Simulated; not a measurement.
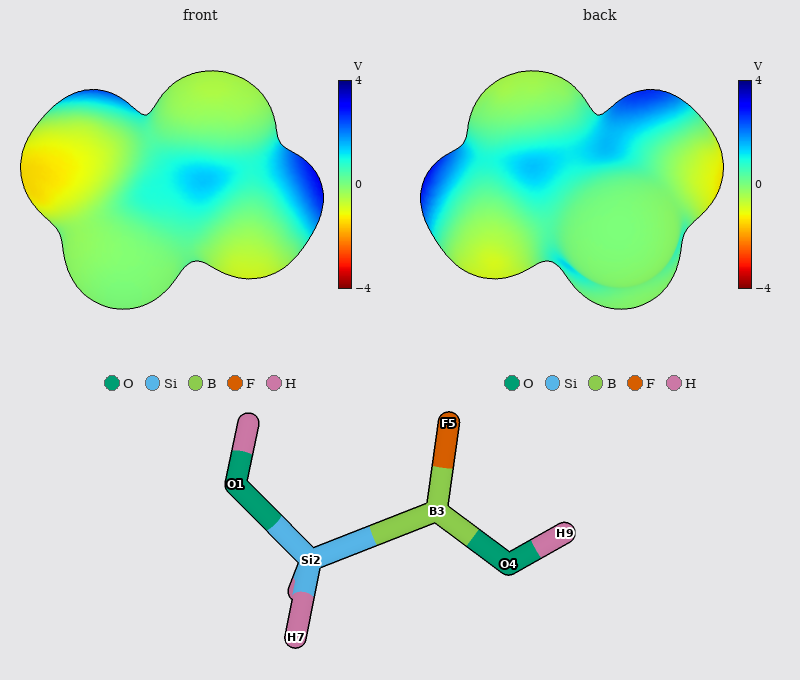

Figure. BFH₄O₂Si. The molecular electrostatic potential painted on the density surface at 0.002 e/bohr³, seen from the front and from behind; the colour scale runs from red (negative) to blue (positive). The bare structure is drawn below in the same view.

Geometry: PBE0-D4/def2-TZVP.

Theory: RKS PBE0-D4/def2-TZVPP.

```xyz
9

O     1.1525    0.6501    1.7030
Si    0.8376   -0.4398    0.5002
B    -0.7015    0.1940   -0.6709
O    -0.9680   -0.3816   -1.8590
F    -1.4885    1.1969   -0.2504
H     0.4010    1.0981    2.0929
H     2.0933   -0.5798   -0.2781
H     0.4933   -1.7816    1.0563
H    -1.7313   -0.0026   -2.3111
```

### Which sites attract a positive test charge, and which a negative one?

A positive charge is drawn to the negative regions and a negative charge to the positive ones. The most negative region (about −1.4 V, or −32 kcal/mol for a unit charge) lies over O1, the most positive (about +2.9 V, or +67 kcal/mol for a unit charge) over H9. O1 is a likely acceptor of a hydrogen bond.

A run of the PBE0-D4/def2-TZVPP single point behind this (9 atoms in its input) took 3.3 s of wall time on 2 threads of Arm Neoverse V2. The command was `dft run in.yaml --threads 2 --pin off --events-out ev --progress --plain --max-ram 4352MiB`. The host was shared, and the program was a development build.
